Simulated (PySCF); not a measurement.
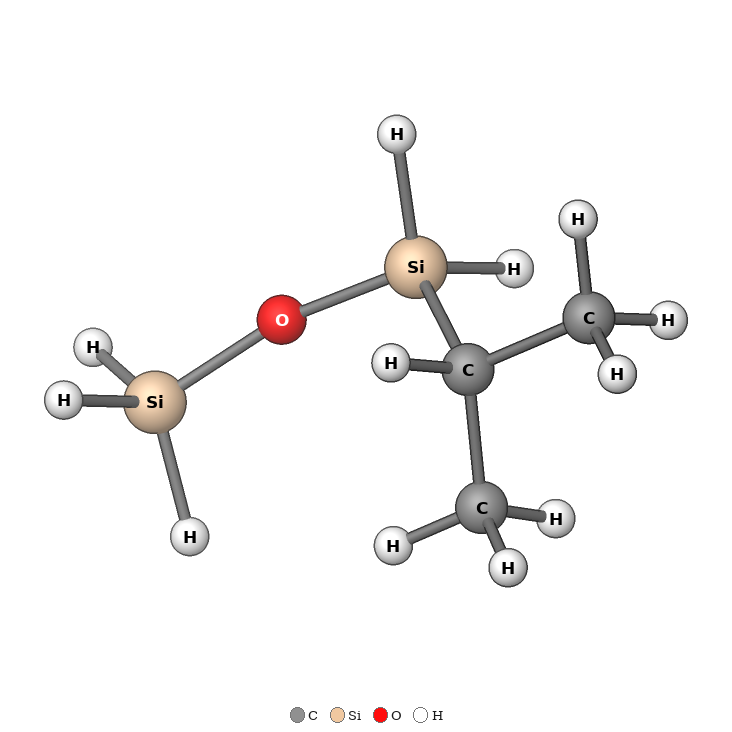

Computed geometry: PBE0-D3(BJ)/def2-SVP optimisation. No frequency run is at hand to confirm it as a minimum. Program: PySCF 2.14.0.

Compare HOMO energy (eV), HOMO–LUMO gap (eV), dipole (D) at these levels: BHandHLYP/aug-pcX-1 (pcseg-1 on H) (def2-SVPD on Si); CAM-B3LYP/def2-SVPD; CAM-B3LYP/def2-SVPD in acetonitrile (IEF-PCM); PBE0/pcSseg-1; PBE0/pcSseg-1 in acetonitrile (IEF-PCM); PBE0/pcSseg-1 in cyclohexane (IEF-PCM).

```csv
level,HOMO energy (eV),HOMO–LUMO gap (eV),dipole (D)
BHandHLYP/aug-pcX-1 (pcseg-1 on H) (def2-SVPD on Si),−9.10,9.73,0.92
CAM-B3LYP/def2-SVPD,−9.22,10.14,0.96
CAM-B3LYP/def2-SVPD in acetonitrile (IEF-PCM),−9.05,10.06,1.26
PBE0/pcSseg-1,−7.88,8.18,0.96
PBE0/pcSseg-1 in acetonitrile (IEF-PCM),−7.74,8.12,1.22
PBE0/pcSseg-1 in cyclohexane (IEF-PCM),−7.80,8.16,1.06
```

Timing: 6 timed runs behind this (inputs of 18 atoms) needed 49 s to 4.8 min of wall time each (median 58 s), on one thread of AMD EPYC. The hosts were shared, so the times are rough.
